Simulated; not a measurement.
# Al8Ga12N20 interface cell: levels of theory

Aim: for Al8Ga12N20 interface cell, compare levels of theory; the runs are relaxing cell and atoms and single point.

Program: an electronic-structure code. Level of theory: DFT PBEsol, scalar-relativistic, plane waves, PAW, and further levels as typed in the inputs. These are calculated values, not measurements.

### Step 1. The structure to begin with

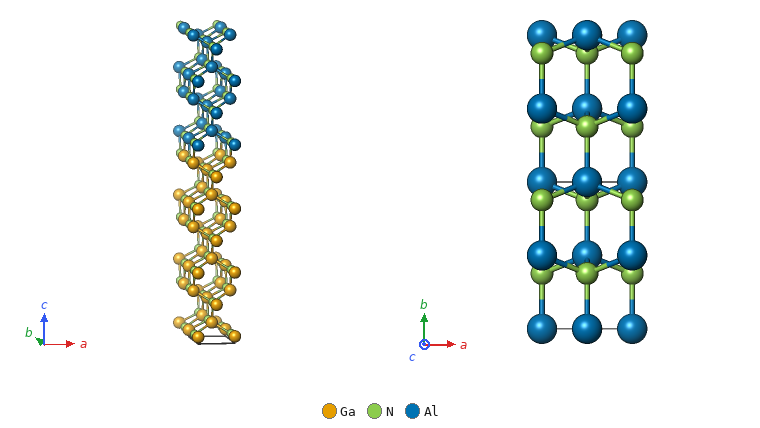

The starting structure, seen from the side (left, normal up) and from above (right) (gallium amber, nitrogen green, aluminium blue). 1×2×1 cells are drawn. Atoms on the faces are drawn again on the opposite ones.

Coordinates:

```cif
data_structure
_symmetry_space_group_name_H-M 'Pmc2_1'
_symmetry_Int_Tables_number 26
_cell_length_a 3.1900
_cell_length_b 27.6262
_cell_length_c 5.1900
_cell_angle_alpha 90.000
_cell_angle_beta 90.000
_cell_angle_gamma 90.000
_cell_volume 457.38
loop_
_atom_site_label
_atom_site_type_symbol
_atom_site_symmetry_multiplicity
_atom_site_Wyckoff_symbol
_atom_site_fract_x
_atom_site_fract_y
_atom_site_fract_z
_atom_site_occupancy
Ga1 Ga 2 a 0.00000 0.76667 0.00000 1
N1 N 2 a 0.00000 0.76667 0.37700 1
Ga2 Ga 2 b 0.50000 0.73333 0.50000 1
N2 N 2 b 0.50000 0.73333 0.87700 1
Ga3 Ga 2 b 0.50000 0.66667 0.00000 1
N3 N 2 b 0.50000 0.66667 0.37700 1
Ga4 Ga 2 a 0.00000 0.63333 0.50000 1
N4 N 2 a 0.00000 0.63333 0.87700 1
Ga5 Ga 2 a 0.00000 0.56667 0.00000 1
N5 N 2 a 0.00000 0.56667 0.37700 1
Ga6 Ga 2 b 0.50000 0.53333 0.50000 1
N6 N 2 b 0.50000 0.53333 0.87700 1
Al1 Al 2 a 0.00000 0.16667 0.00000 1
N7 N 2 a 0.00000 0.16667 0.37700 1
Al2 Al 2 b 0.50000 0.13333 0.50000 1
N8 N 2 b 0.50000 0.13333 0.87700 1
Al3 Al 2 b 0.50000 0.06667 0.00000 1
N9 N 2 b 0.50000 0.06667 0.37700 1
Al4 Al 2 a 0.00000 0.03333 0.50000 1
N10 N 2 a 0.00000 0.03333 0.87700 1
```

### Step 2. Relaxing cell and atoms: Al8Ga12N20 interface cell, no spin

Contents of input.yaml:

```yaml
crystal:
  lattice:
    - [3.19, 0.0, 0.0]
    - [0.0, 5.19, 0.0]
    - [0.0, 0.0, 27.6262103807]
  atoms:
    - { symbol: Ga, position: [0.0, 0.0, 0.0] }
    - { symbol: "N", position: [0.0, 0.377, 0.0] }
    - { symbol: Ga, position: [0.5, 0.5, 0.0333333333] }
    - { symbol: "N", position: [0.5, 0.877, 0.0333333333] }
    - { symbol: Ga, position: [0.5, 0.0, 0.1] }
    - { symbol: "N", position: [0.5, 0.377, 0.1] }
    - { symbol: Ga, position: [0.0, 0.5, 0.1333333333] }
    - { symbol: "N", position: [0.0, 0.877, 0.1333333333] }
    - { symbol: Ga, position: [0.0, 0.0, 0.2] }
    - { symbol: "N", position: [0.0, 0.377, 0.2] }
    - { symbol: Ga, position: [0.5, 0.5, 0.2333333333] }
    - { symbol: "N", position: [0.5, 0.877, 0.2333333333] }
    - { symbol: Ga, position: [0.5, 0.0, 0.3] }
    - { symbol: "N", position: [0.5, 0.377, 0.3] }
    - { symbol: Ga, position: [0.0, 0.5, 0.3333333333] }
    - { symbol: "N", position: [0.0, 0.877, 0.3333333333] }
    - { symbol: Ga, position: [0.0, 0.0, 0.4] }
    - { symbol: "N", position: [0.0, 0.377, 0.4] }
    - { symbol: Ga, position: [0.5, 0.5, 0.4333333333] }
    - { symbol: "N", position: [0.5, 0.877, 0.4333333333] }
    - { symbol: Ga, position: [0.5, 0.0, 0.5] }
    - { symbol: "N", position: [0.5, 0.377, 0.5] }
    - { symbol: Ga, position: [0.0, 0.5, 0.5333333333] }
    - { symbol: "N", position: [0.0, 0.877, 0.5333333333] }
    - { symbol: Al, position: [0.0, 0.0, 0.6] }
    - { symbol: "N", position: [0.0, 0.377, 0.6] }
    - { symbol: Al, position: [0.5, 0.5, 0.6333333333] }
    - { symbol: "N", position: [0.5, 0.877, 0.6333333333] }
    - { symbol: Al, position: [0.5, 0.0, 0.7] }
    - { symbol: "N", position: [0.5, 0.377, 0.7] }
    - { symbol: Al, position: [0.0, 0.5, 0.7333333333] }
    - { symbol: "N", position: [0.0, 0.877, 0.7333333333] }
    - { symbol: Al, position: [0.0, 0.0, 0.8] }
    - { symbol: "N", position: [0.0, 0.377, 0.8] }
    - { symbol: Al, position: [0.5, 0.5, 0.8333333333] }
    - { symbol: "N", position: [0.5, 0.877, 0.8333333333] }
    - { symbol: Al, position: [0.5, 0.0, 0.9] }
    - { symbol: "N", position: [0.5, 0.377, 0.9] }
    - { symbol: Al, position: [0.0, 0.5, 0.9333333333] }
    - { symbol: "N", position: [0.0, 0.877, 0.9333333333] }
scf:
  occupations: { method: fixed }
  n_extra_bands: 4
output:
  forces: true
  stress: true
  write_density: true
  write_potential: true
  elf: true
  volumetric_format: npy
kpoints:
  mp_grid: { grid: [6, 4, 1] }
hamiltonian:
  xc: pbesol
relax:
  f_tol: 0.015
  max_steps: 120
  cell: { fix: [a, b, angles] }
```

The run is started by

```console
$ dft run input.yaml --threads 4 --pin off --max-ram 11776MiB --backend cpu --events-out ev --progress --plain --runs-dir out
```

The program printed:

```text
Warning: RAYON_NUM_THREADS=4 ignored (pool sized by the plan → 4); use --threads N
scf.n_extra_bands = 4 over 140 filled bands (N_el = 280.0): the run solves 144 bands
Engine: dft, x86_64-unknown-linux-gnu
Pseudopotentials: kind: paw
Pseudopotential: Ga, paw, valence charge 13, recommended cutoff 420 eV (normal), Ga.paw
Pseudopotential: N, paw, valence charge 5, recommended cutoff 420 eV (normal), N.paw
Pseudopotential: Al, paw, valence charge 3, recommended cutoff 420 eV (normal), Al.paw
Functional definition: PBEsol
  exchange = pbesol_x
  correlation = pbesol_c
Crystal: 40 atoms, lattice volume = 457.382 Å³
Basis set: ecut = 420 eV, 8975 PW (Γ), exchange–correlation on 48×72×384 points (8 copies of the dense FFT grid, shifted against one another)
Bands: 144, of which v1, the nominal top of the filled ones, is band 140 counted from 1 (139 counted from 0)
Symmetry: 4 space group operations
Space group: Pmc21 (ITA 26), of the structure as read, at distance tolerance 7.7e-5 Å
k-points: 12 of 24 (time reversal used)
Non-local potential: Ga, projectors of the file, l = 0: 2, l = 1: 2, l = 2: 3, l = 3: 1
Non-local potential: N, projectors of the file, l = 0: 2, l = 1: 2, l = 2: 1
Non-local potential: Al, projectors of the file, l = 0: 2, l = 1: 2, l = 2: 1
PAW form: soft (Blöchl's): semilocal exchange-correlation on the pseudo side does not see the compensation charge
PAW frozen core: Ga, regenerated for the run's functional, and the local potential with it (the file was generated under x = pbe(κ = 0.804, μ = 0.2195149727645171), c = pbe(β = 0.06672455060314922))
PAW frozen core: N, regenerated for the run's functional, and the local potential with it (the file was generated under x = pbe(κ = 0.804, μ = 0.2195149727645171), c = pbe(β = 0.06672455060314922))
PAW frozen core: Al, regenerated for the run's functional, and the local potential with it (the file was generated under x = pbe(κ = 0.804, μ = 0.2195149727645171), c = pbe(β = 0.06672455060314922))
PAW one-centre angular grid: Ga, 590 points (default); XC on 64 Gauss nodes
PAW one-centre angular grid: N, 110 points (default); XC on 64 Gauss nodes
PAW one-centre angular grid: Al, 110 points (default); XC on 64 Gauss nodes
Initial density: superposition of atomic densities (neutral atoms: chi_scale 0, normalization atom), corrected by the library's trained network
Initial wavefunctions: pseudopotential atomic-orbital guess
Functional: x = pbesol(κ = 0.804, μ = 0.12345679012345678), c = pbesol(β = 0.046)
SCF iter   1: F=—  HF=-56721.176828 eV  |F-HF|=—  |Δ(HF+E_count)|=         —  Δρ=1.17e-2  dr2=6.46e-1  ethr=1.77e-3  ⟨swp⟩=4.9  Hψ=6938  notcnv=0  defer=11
preconditioner: auto → Resta (q_TF=auto, 2.514 Å⁻¹)  ε∞=5.8  [insulator: Δε(μ)=2.043 eV  Ē_g=13.303 eV  n_scr=132 (ndim 8)  ℏωp=29.1 eV  f_vac=0.000  ε∞_Penn≈5.8]
SCF iter   2: F=—  HF=-56720.995589 eV  |F-HF|=—  |Δ(HF+E_count)|=   1.81e-1  Δρ=1.80e-3  dr2=2.10e-2  ethr=2.31e-4  ⟨swp⟩=2.1  Hψ=2982  notcnv=0  defer=20
SCF iter   3: F=—  HF=-56720.992735 eV  |F-HF|=—  |Δ(HF+E_count)|=   2.85e-3  Δρ=9.31e-4  dr2=4.66e-3  ethr=7.50e-6  ⟨swp⟩=3.1  Hψ=2489  notcnv=0  defer=24
SCF iter   4: F=—  HF=-56720.992274 eV  |F-HF|=—  |Δ(HF+E_count)|=   4.61e-4  Δρ=1.60e-4  dr2=1.36e-4  ethr=1.66e-6  ⟨swp⟩=3.2  Hψ=2403  notcnv=0  defer=24
SCF iter   5: F=—  HF=-56720.992274 eV  |F-HF|=—  |Δ(HF+E_count)|=   9.83e-8  Δρ=1.20e-4  dr2=4.09e-5  ethr=4.85e-8  ⟨swp⟩=2.0  Hψ=3451  notcnv=0  defer=21
SCF iter   6: F=—  HF=-56720.991961 eV  |F-HF|=—  |Δ(HF+E_count)|=   3.13e-4  Δρ=2.75e-5  dr2=2.75e-6  ethr=1.46e-8  ⟨swp⟩=2.0  Hψ=3398  notcnv=0  defer=10
SCF iter   7: F=—  HF=-56720.991961 eV  |F-HF|=—  |Δ(HF+E_count)|=   8.32e-7  Δρ=1.03e-5  dr2=4.78e-7  ethr=9.83e-10  ⟨swp⟩=2.0  Hψ=3263  notcnv=0  defer=10
SCF iter   8: F=-56720.991961 eV  HF=-56720.991961 eV  |F-HF|=1.96e-9  |Δ(HF+E_count)|=   3.53e-8  Δρ=2.58e-6  dr2=3.09e-8  ethr=3.57e-11  ⟨swp⟩=8.0  Hψ=11661  notcnv=0
SCF 1 converged in 8 iterations: F = -56720.991961 eV  dr2 = 3.09e-8
relax step   1: F+E_penalty+E_count = -56720.99196138 eV  Δ(F+E_penalty+E_count) = +0.000e0 eV  max|allowed force component| = 7.653e-1 eV/Å  Δτ_max = 0.0000 Å  P = -6.582 GPa  Ω = 457.382 Å³  fix = [a, b, alpha, beta, gamma]  reactions: a -6.326, b -7.043 GPa  (8 SCF iters, dr2 threshold 1.00e-7 eV, accepted)
[... 14 lines left out ...]
relax step   2: F+E_penalty+E_count = -56721.34800896 eV  Δ(F+E_penalty+E_count) = -3.560e-1 eV  max|allowed force component| = 3.962e-1 eV/Å  Δτ_max = 0.0977 Å  P = -4.301 GPa  Ω = 451.079 Å³  energy of the carried Pulay correction = +2.003e-2 eV  fix = [a, b, alpha, beta, gamma]  reactions: a -4.944, b -6.142 GPa  (7 SCF iters, dr2 threshold 4.00e-6 eV, accepted)
[... 23 lines left out ...]
relax step   4: F+E_penalty+E_count = -56721.40141377 eV  Δ(F+E_penalty+E_count) = -1.157e-3 eV  max|allowed force component| = 2.242e-2 eV/Å  Δτ_max = 0.0074 Å  P = -3.451 GPa  Ω = 448.900 Å³  energy of the carried Pulay correction = +2.701e-2 eV  fix = [a, b, alpha, beta, gamma]  reactions: a -4.267, b -6.068 GPa  (6 SCF iters, dr2 threshold 3.98e-7 eV, accepted)
[... 21 lines left out ...]
relax step   6: F+E_penalty+E_count = -56721.37810446 eV  Δ(F+E_penalty+E_count) = +2.345e-2 eV  max|allowed force component| = 4.485e-3 eV/Å  Δτ_max = 0.0000 Å  P = -3.522 GPa  Ω = 448.874 Å³  fix = [a, b, alpha, beta, gamma]  reactions: a -4.308, b -6.108 GPa  stress off target by 1.52e-1 GPa on what of the cell is left free  SCF on the basis re-selected at this cell (its energy is not comparable with the rows above)  (6 SCF iters)
[... 19 lines left out ...]
relax step   8: F+E_penalty+E_count = -56721.37800441 eV  Δ(F+E_penalty+E_count) = +7.782e-4 eV  max|allowed force component| = 1.106e-3 eV/Å  Δτ_max = 0.0000 Å  P = -3.449 GPa  Ω = 448.692 Å³  fix = [a, b, alpha, beta, gamma]  reactions: a -4.260, b -6.078 GPa  stress off target by 1.00e-2 GPa on what of the cell is left free  SCF on the basis re-selected at this cell (its energy is not comparable with the rows above)  (5 SCF iters)
[... 1 line left out ...]
SCF converged after 5 iterations
Free energy (F): -56721.378004 eV
Harris-Foulkes:  -56721.378004 eV  (|F-HF|=5.09e-11)
Internal energy: -56721.378004 eV  (E = F + TS)
E sigma→0 (E₀):  -56721.378004 eV
Fermi energy:    8.587793 eV
--- Per-component energies (eV) ---
  E_band       = -105.910949
  E_kinetic    = 4214.064320
  E_local      = -77294.673606  (includes V_loc(G=0)·N_el)
  E_nonlocal   = 6148.507949
  E_hartree    = 37358.336293
  E_xc         = -2332.543959
  E_vxc        = -2459.402675  (∫ρ·V_xc dr)
  E_paw        = -29532.275401  (= ΣΔE_a)
  E_vpaw       = -5431.078626  (= ΣTr[D̂ρ^β])
  E_aug_tail   = 0.001324  (compensation charges beyond the density's cutoff)
  E_ewald      = 4706.134253
  E_core_change = 11.070823  (= ΣΔE_core)
  E_smearing   = -0.000000  (= −TS)
  E_closure    = -0.000000  (closes the sum)
  Σ components = -56721.378004   (vs F -56721.378004, Δ=0.00e0)
--- Forces (eV/Å), atoms counted from 1 ---
  atom   1  Ga     0.00000000    -0.00067748     0.00044125
  atom   2  N     -0.00000000     0.00100662     0.00071323
  atom   3  Ga    -0.00000000     0.00006361    -0.00039934
  atom   4  N      0.00000000     0.00033099     0.00041162
  atom   5  Ga     0.00000000    -0.00049124    -0.00037468
  atom   6  N      0.00000000     0.00019151     0.00052818
  atom   7  Ga    -0.00000000    -0.00010369    -0.00012518
  atom   8  N      0.00000000     0.00025051    -0.00012500
  atom   9  Ga     0.00000000    -0.00011839    -0.00000295
  atom  10  N      0.00000000     0.00012213     0.00012093
  atom  11  Ga    -0.00000000    -0.00013703    -0.00001628
  atom  12  N      0.00000000     0.00019316    -0.00013351
  atom  13  Ga    -0.00000000    -0.00013703     0.00001628
  atom  14  N      0.00000000     0.00019316     0.00013351
  atom  15  Ga     0.00000000    -0.00011839     0.00000295
  atom  16  N      0.00000000     0.00012213    -0.00012093
  atom  17  Ga    -0.00000000    -0.00010369     0.00012518
  atom  18  N      0.00000000     0.00025051     0.00012500
  atom  19  Ga     0.00000000    -0.00049124     0.00037468
  atom  20  N      0.00000000     0.00019151    -0.00052818
  atom  21  Ga    -0.00000000     0.00006361     0.00039934
  atom  22  N      0.00000000     0.00033099    -0.00041162
  atom  23  Ga     0.00000000    -0.00067748    -0.00044125
  atom  24  N     -0.00000000     0.00100662    -0.00071323
  atom  25  Al     0.00000000    -0.00018792    -0.00013072
  atom  26  N     -0.00000000    -0.00027171    -0.00054917
  atom  27  Al     0.00000000    -0.00032738     0.00026399
  atom  28  N      0.00000000     0.00003267    -0.00110607
  atom  29  Al     0.00000000    -0.00014728     0.00088225
  atom  30  N      0.00000000     0.00024705    -0.00037285
  atom  31  Al     0.00000000    -0.00016984     0.00042312
  atom  32  N      0.00000000     0.00020350    -0.00061594
  atom  33  Al     0.00000000    -0.00016984    -0.00042312
  atom  34  N      0.00000000     0.00020350     0.00061594
  atom  35  Al     0.00000000    -0.00014728    -0.00088225
  atom  36  N      0.00000000     0.00024705     0.00037285
  atom  37  Al     0.00000000    -0.00032738    -0.00026399
  atom  38  N      0.00000000     0.00003267     0.00110607
  atom  39  Al     0.00000000    -0.00018792     0.00013072
  atom  40  N     -0.00000000    -0.00027171     0.00054917
  max |Σ_I F_I| component: 1.96e-5 eV/Å
--- Stress (GPa, compression-positive) ---
       -4.260448       0.000000       0.000000
        0.000000      -6.077964      -0.000000
        0.000000      -0.000000      -0.010027
  P = ⅓ Tr σ = -3.4495 GPa (-34.495 kbar)
--- Band table (eV; the first three rows and the last of 12) ---
[... 4 lines left out ...]
--- Relaxed structure (6 steps of the walk, 6 accepted, 2 SCFs on fresh bases) ---
  F+E_penalty+E_count = -56721.37800441 eV   max|allowed force component| = 1.106e-3 eV/Å   (the final SCF, on the basis selected at the relaxed cell)
  cell:  # Å, volume = 448.6915 Å³
    - [3.19, 4.8943826133308865e-127, -4.313685495640337e-127]
    - [7.96296105429069e-127, 5.19, -1.592592210858138e-126]
    - [-3.735761223157809e-126, -8.477319357963595e-126, 27.101280680509667]
  atoms:
    - { symbol: Ga, position: [5.0122549389220655e-19, 0.001849928694307959, -0.0042087084892072895] }
    - { symbol: N, position: [9.446182401995924e-19, 0.380486407632904, -0.004758166807990769] }
    - { symbol: Ga, position: [0.5, 0.5019764706017321, 0.029479536628082663] }
    - { symbol: N, position: [0.5, 0.879569780902037, 0.029706350139160946] }
    - { symbol: Ga, position: [0.5, 0.0032297658280879154, 0.09745284801807265] }
    - { symbol: N, position: [0.5, 0.3798246164186088, 0.09735809712401237] }
    - { symbol: Ga, position: [8.81395633007228e-19, 0.5032530649226881, 0.13114406484804145] }
    - { symbol: N, position: [7.614706389721199e-19, 0.8798104444049096, 0.13119787520084836] }
    - { symbol: Ga, position: [8.82594526083958e-19, 0.003257489810749685, 0.1989984503042205] }
    - { symbol: N, position: [7.674422424991285e-19, 0.37983248446641954, 0.19897046722395526] }
    - { symbol: Ga, position: [0.5, 0.5032519658662052, 0.23275430509211806] }
    - { symbol: N, position: [0.5, 0.8798216665115814, 0.232765585290619] }
    - { symbol: Ga, position: [0.5, 0.0032519658662053426, 0.30057902820788185] }
    - { symbol: N, position: [0.5, 0.37982166651158134, 0.300567748009381] }
    - { symbol: Ga, position: [8.825945260839576e-19, 0.5032574898107496, 0.3343348829957794] }
    - { symbol: N, position: [7.674422424991282e-19, 0.8798324844664194, 0.3343628660760447] }
    - { symbol: Ga, position: [8.813956330072298e-19, 0.0032530649226881745, 0.4021892684519585] }
    - { symbol: N, position: [7.614706389721218e-19, 0.37981044440490974, 0.40213545809915163] }
    - { symbol: Ga, position: [0.5, 0.5032297658280879, 0.4358804852819274] }
    - { symbol: N, position: [0.5, 0.8798246164186087, 0.4359752361759877] }
    - { symbol: Ga, position: [0.5, 0.0019764706017322002, 0.5038537966719173] }
    - { symbol: N, position: [0.5, 0.37956978090203713, 0.503626983160839] }
    - { symbol: Ga, position: [5.012254938922117e-19, 0.5018499286943079, 0.5375420417892073] }
    - { symbol: N, position: [9.446182401995963e-19, 0.8804864076329041, 0.5380915001079908] }
    - { symbol: Al, position: [-5.836745705222514e-19, -0.0021542326743244074, 0.6041806246155468] }
    - { symbol: N, position: [-1.5744996271261633e-18, 0.3711888190547142, 0.6054839000896322] }
    - { symbol: Al, position: [0.5, 0.49723471872402436, 0.6363670599563289] }
    - { symbol: N, position: [0.5, 0.8720329125263091, 0.6354831210585788] }
    - { symbol: Al, position: [0.5, -0.004146257793787166, 0.701688728501414] }
    - { symbol: N, position: [0.5, 0.3719404845408382, 0.7024410825178063] }
    - { symbol: Al, position: [-1.1390433214290713e-18, 0.4957960060889786, 0.7339541266782676] }
    - { symbol: N, position: [-1.3700338969391886e-18, 0.8719434634730142, 0.733228738791024] }
    - { symbol: Al, position: [-1.1390433214290713e-18, -0.004203993911021287, 0.7993792066217323] }
    - { symbol: N, position: [-1.3700338969391894e-18, 0.3719434634730143, 0.800104594508976] }
    - { symbol: Al, position: [0.5, 0.4958537422062127, 0.831644604798586] }
    - { symbol: N, position: [0.5, 0.8719404845408382, 0.8308922507821936] }
    - { symbol: Al, position: [0.5, -0.0027652812759755927, 0.8969662733436711] }
    - { symbol: N, position: [0.5, 0.37203291252630916, 0.8978502122414211] }
    - { symbol: Al, position: [-5.836745705222497e-19, 0.4978457673256755, 0.9291527086844531] }
    - { symbol: N, position: [-1.5744996271261604e-18, 0.871188819054714, 0.9278494332103677] }
```

Wall time 9.4 min (4 threads of AMD EPYC (Zen 3), shared host); peak memory 2 GiB.

Relaxation path:

```
step  energy from step 1 (eV/cell)  largest force component (eV/Å)  pressure (GPa)  volume (Å³)
   1                        0.0000                          0.7653           -6.58       457.38
   2                       -0.3560                          0.3962           -4.30       451.08
   3                       -0.4083                          0.0798           -3.34       448.59
   4                       -0.4095                          0.0224           -3.45       448.90
   5                       -0.4096                          0.0044           -3.44       448.87
   6                       -0.3861                          0.0045           -3.52       448.87
   7                       -0.3868                          0.0011           -3.45       448.69
   8                       -0.3860                          0.0011           -3.45       448.69
```

Step 1 is the start. Steps 6, 8 each repeat the geometry before them on a plane-wave basis chosen anew, so the energy can jump there without any move.

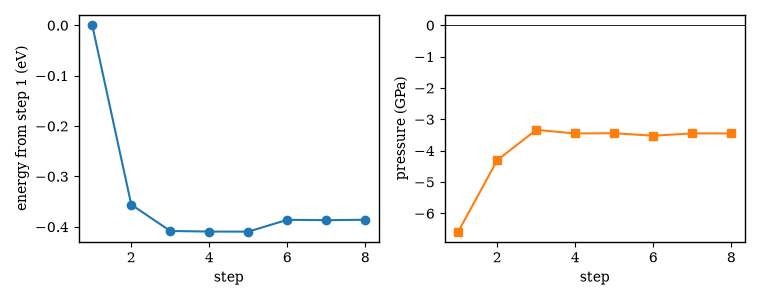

Energy and pressure along the relaxation.

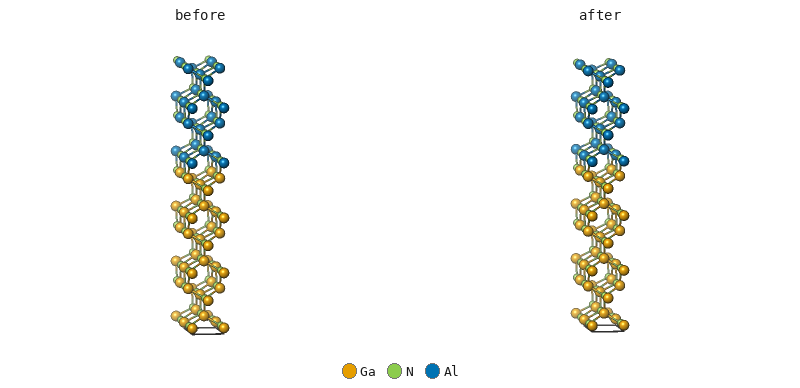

Before and after, at one scale.

|  | before | after | change |
| --- | --- | --- | --- |
| a (Å) | 3.190 | 3.190 | 0.0 % |
| b (Å) | 5.190 | 5.190 | 0.0 % |
| c (Å) | 27.626 | 27.101 | -1.9 % |
| volume (Å³/atom) | 11.43 | 11.22 | -1.9 % |
| shortest distance (Å) | 1.949 | 1.892 | -2.9 % |
| space group (0.01 Å) | Pmc2_1 | Pmc2_1 | same |

Forces and stress were held to the start's 4 operations: a distortion of lower symmetry was not tested.

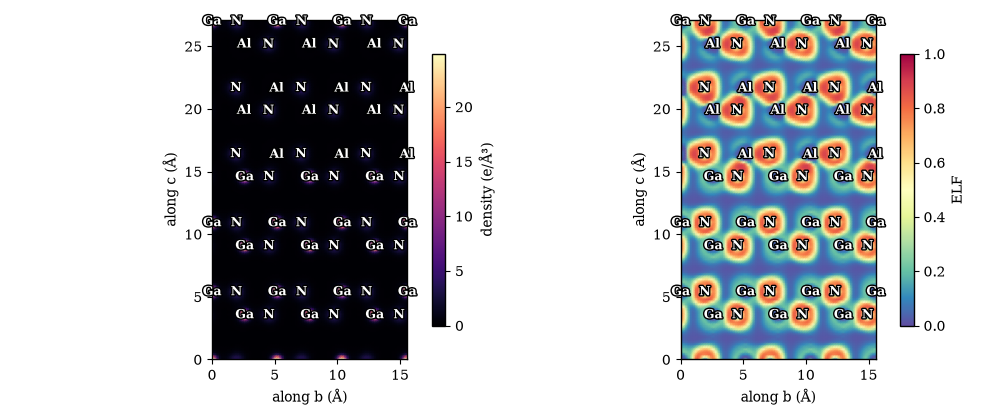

Density (left) and ELF (right) in a lattice plane of the grid's cell (edges 5.19 and 27.10 Å, at 0.000 of the third edge), which holds Ga and N and Al. Only atoms in the plane are labelled; the density scale stops at 24.85 e/Å³. Both are smooth fields of the valence electrons: close to the nuclei they are not physical.

Outside the cores ELF peaks at 0.90 on the N–Al line, 0.7 Å from N; 0.86 on the N–Ga line, 0.6 Å from N; 0.85 in the shell around N, 0.6 Å from N.

[end of part 1 of 2]
